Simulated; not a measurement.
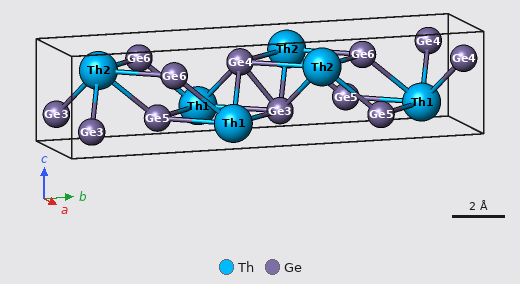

The input geometry (ball-and-stick view of the cell 2 times as large as that of the calculation, set on its symmetry axes, seen slightly off an axis; atoms are numbered from 1 in the order of the input).

# ThGe2: single-point calculation

System: ThGe2 (Cmcm, 6 atoms in the cell).
Method: DFT, PBE, plane waves, PAW.

The structure was built on a prototype by a generator; it need not be a known phase. The run did not end well. Figures and captions count atoms from 1; the log counts them from 0 in places.

The program's output
```
Warning: where an SCF of this run starts from atoms to list the orders of its open shells, Th (sites 0, 1, from 0) starts with 0.37 μB on its 5f shell, in the place of the 0.20 μB that the deck gives it: an open f shell starts with all that it can hold by Hund's first rule. To start from spheres of the given moment, type scf.initial_density.shell_occupations: []
basis.fft_grid_basis auto: the FFT boxes are laid along the combinations [[1, 1, 0], [0, 1, 0], [0, 0, 1]] of the cell's own vectors, 4.177, 8.707 and 4.029 Å long. The dense box has 30×60×27 points. Along the cell's own vectors, as sized, it would have 60×60×27, 2.00 times as many. Of the 8 symmetry operations that the crystal satisfies within crystal.symmetry.tolerance (time reversal apart; of a slab, those that keep its plane) the dense box along the cell's own vectors carries 8, and the one as laid loses 4 of those. basis.fft_grid_basis: typed keeps the cell's own vectors: state it where this run's energies or levels are differenced outside the engine with another run's, or held beside a run that keeps those vectors.
Engine: dft, x86_64-unknown-linux-gnu
Pseudopotentials: kind: paw
Pseudopotential: Th, paw, valence charge 12, recommended cutoff 420 eV (normal), Th.paw
Pseudopotential: Ge, paw, valence charge 14, recommended cutoff 420 eV (normal), Ge.paw
Functional definition: PBE
  parameter kappa = 0.804
  parameter beta = 0.06672455060314922
  exchange = pbe_x(kappa = kappa, mu = beta*pi^2/3)
  correlation = pbe_c(beta = beta)
Crystal: 6 atoms, lattice volume = 142.235 Å³
Basis set: ecut = 420 eV, 2751 PW (Γ), FFT grids on a1+a2, a2, a3, exchange–correlation on 60×120×54 points (8 copies of the dense FFT grid, shifted against one another)
Bands: 49, of which v1, the nominal top of the filled ones, is band 40 counted from 1 (39 counted from 0)
Symmetry: 8 space group operations
Space group: Cmcm (ITA 63), of the structure as read, at distance tolerance 5.2e-5 Å
Magnetic group: BNS 63.457 (UNI 555), of the structure as read, at distance tolerance 5.2e-5 Å
k-points: 105 of 512
Non-local potential: Th, projectors of the file, l = 0: 3, l = 1: 2, l = 2: 2, l = 3: 3
Non-local potential: Ge, projectors of the file, l = 0: 2, l = 1: 2, l = 2: 3, l = 3: 1
PAW form: soft (Blöchl's): semilocal exchange-correlation on the pseudo side does not see the compensation charge
PAW one-centre angular grid: Th, 590 points (default); XC on 64 Gauss nodes
PAW one-centre angular grid: Ge, 590 points (default); XC on 64 Gauss nodes
Initial density: superposition of atomic densities (chi_scale 0.1, normalization cell, long waves kept (reshape's long-wave potential 0.07 eV rms))
Starting moments: Σ|m| = 1.2 μB on 6 of 6 sites
Initial wavefunctions: pseudopotential atomic-orbital guess
Functional: x = pbe(κ = 0.804, μ = 0.2195149727645171), c = pbe(β = 0.06672455060314922)
iter 1 solved again at ethr=5.18e-3 eV; its pass at ethr=1.00e-1 eV (dr2=4.14e0 eV) is discarded
SCF iter   1: F=—  HF=-43648.964498 eV  |F-HF|=—  |Δ(HF+E_count)|=         —  Δρ=2.20e-2 (↑2.20e-2 ↓1.89e-2)  dr2=4.21e0  dr2_m=1.22e-1  M=0.104 μB ∫|m|=0.114 μB  β_m=0.30  ethr=5.18e-3  ⟨swp⟩=3.2  Hψ=50858  notcnv=0
Mixer restart at iter 1: flushing history
preconditioner: auto → Kerker (q_TF=auto, 2.479 Å⁻¹)  [metal: Δε(μ)=0.001 eV  Ē_g=16.925 eV  σ=0.050 eV  W_gap=0.01  n_scr=44 (ndim 8)  ℏωp=27.1 eV  f_vac=0.000  D(μ)=2.06/eV (n_scr^D=10)]
spin=Collinear: Kerker preconditioning applied to the charge; magnetization (m = ρ↑ − ρ↓) channel mixes plain (no charge-response kernel on spin).
SCF iter   2: F=—  HF=-43649.660551 eV  |F-HF|=—  |Δ(HF+E_count)|=   6.96e-1  Δρ=1.62e-2 (↑1.62e-2 ↓1.39e-2)  dr2=2.58e0  dr2_m=6.15e-2  M=0.077 μB ∫|m|=0.086 μB  β_m=0.64  ethr=5.18e-3  ⟨swp⟩=2.0  Hψ=20580  notcnv=0
iter 3 solved again at ethr=1.22e-4 eV; its pass at ethr=3.22e-3 eV (dr2=9.75e-2 eV) is discarded
SCF iter   3: F=—  HF=-43650.835903 eV  |F-HF|=—  |Δ(HF+E_count)|=    1.18e0  Δρ=3.24e-3 (↑3.24e-3 ↓3.22e-3)  dr2=1.07e-1  dr2_m=1.03e-4  M=0.005 μB ∫|m|=0.008 μB  β_m=0.61  ethr=1.22e-4  ⟨swp⟩=8.3  Hψ=56078  notcnv=0  defer=161
SCF iter   4: F=—  HF=-43650.891756 eV  |F-HF|=—  |Δ(HF+E_count)|=   5.59e-2  Δρ=1.78e-3 (↑1.70e-3 ↓1.78e-3)  dr2=2.95e-2  dr2_m=1.16e-4  M=-0.001 μB ∫|m|=0.003 μB  ethr=1.22e-4  ⟨swp⟩=5.8  Hψ=25908  notcnv=0  defer=127
Mixer restart at iter 4: flushing history
SCF iter   5: F=—  HF=-43650.912205 eV  |F-HF|=—  |Δ(HF+E_count)|=   2.04e-2  Δρ=1.61e-3 (↑1.61e-3 ↓1.61e-3)  dr2=4.22e-2  dr2_m=2.40e-7  M=0.000 μB ∫|m|=0.001 μB  ethr=3.69e-5  ⟨swp⟩=7.4  Hψ=36905  notcnv=0  defer=56
SCF iter   6: F=—  HF=-43650.899924 eV  |F-HF|=—  |Δ(HF+E_count)|=   1.23e-2  Δρ=3.60e-4 (↑3.47e-4 ↓3.60e-4)  dr2=1.77e-3  dr2_m=1.37e-7  M=0.000 μB ∫|m|=0.001 μB  ethr=3.69e-5  ⟨swp⟩=4.1  Hψ=23952  notcnv=1  defer=1652
SCF iter   7: F=—  HF=-43650.899545 eV  |F-HF|=—  |Δ(HF+E_count)|=   3.79e-4  Δρ=4.57e-5 (↑4.50e-5 ↓4.57e-5)  dr2=1.54e-5  dr2_m=6.69e-9  M=0.000 μB ∫|m|=0.000 μB  ethr=2.21e-6  ⟨swp⟩=5.7  Hψ=22902  notcnv=0  defer=60
SCF iter   8: F=—  HF=-43650.899558 eV  |F-HF|=—  |Δ(HF+E_count)|=   1.35e-5  Δρ=1.84e-5 (↑1.68e-5 ↓1.84e-5)  dr2=1.54e-6  dr2_m=2.99e-9  M=0.000 μB ∫|m|=0.000 μB  ethr=1.93e-8  ⟨swp⟩=6.1  Hψ=36810  notcnv=0  defer=5
```

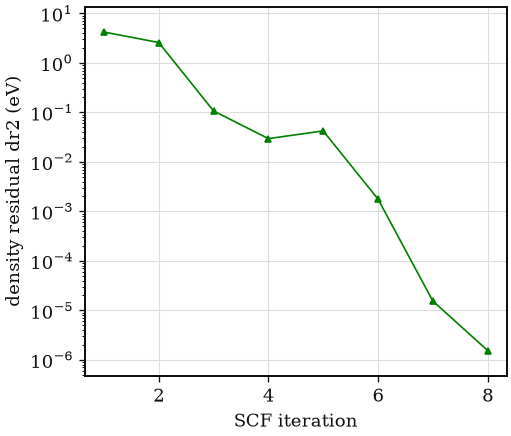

Convergence of the self-consistent field: density residual dr2 against the SCF iteration. The run ended after 8 iterations.

```
Mixer restart at iter 8: flushing history
Error: SIGTERM received: cancelled by the caller after 8 completed SCF iterations
```

This output came from the following input.

Input file
```yaml
crystal:
  lattice:
    - [2.0883143011, -8.4526758352, 0.0]
    - [2.0883143011, 8.4526758352, 0.0]
    - [0.0, 0.0, 4.0289108654]
  atoms:
    - { symbol: Th, position: [0.607641852, 0.392358148, 0.25], spin: 0.2 }
    - { symbol: Th, position: [0.392358148, 0.607641852, 0.75], spin: 0.2 }
    - { symbol: Ge, position: [0.9514985315, 0.0485014685, 0.25], spin: 0.2 }
    - { symbol: Ge, position: [0.0485014685, 0.9514985315, 0.75], spin: 0.2 }
    - { symbol: Ge, position: [0.2489652415, 0.7510347585, 0.25], spin: 0.2 }
    - { symbol: Ge, position: [0.7510347585, 0.2489652415, 0.75], spin: 0.2 }
basis:
  ecutwfc: 420
  ecutrho_ratio: 4
  precision: f64
kpoints:
  mp_grid: { grid: [8, 8, 8] }
hamiltonian:
  xc: pbe
scf:
  occupations: { method: gaussian, width: 0.05 }
  eigensolver: { kind: davidson }
  algorithm: direct_min
output:
  forces: true
  stress: true
magnetization:
  spin_polarized: true
```

Launched with:
```bash
dft run input.yaml --threads 4 --pin off --max-ram 6144MiB --backend cpu --events-out ev --progress --plain --runs-dir out
```

Outcome

| quantity | value |
| --- | --- |
| outcome | stopped at the time limit |
| space group (tolerance 0.01 Å) | Cmcm (63) |
| hardware | 4 threads of Intel Xeon @ 2.50GHz (Skylake/Cascade Lake), 64 GiB of memory available, shared host |
| wall time | 1.9 min (CPU time 7.3 min) |
| peak memory | 3.3 GiB |

What went wrong

Settings chosen away from the usual ones: scf.eigensolver.kind = "davidson", basis.precision = "f64", scf.algorithm = "direct_min", magnetization = {"spin_polarized": true}. The run was cut off by its time limit, so the output is incomplete. The program warns: cancelled by the caller after 8 completed SCF iterations.
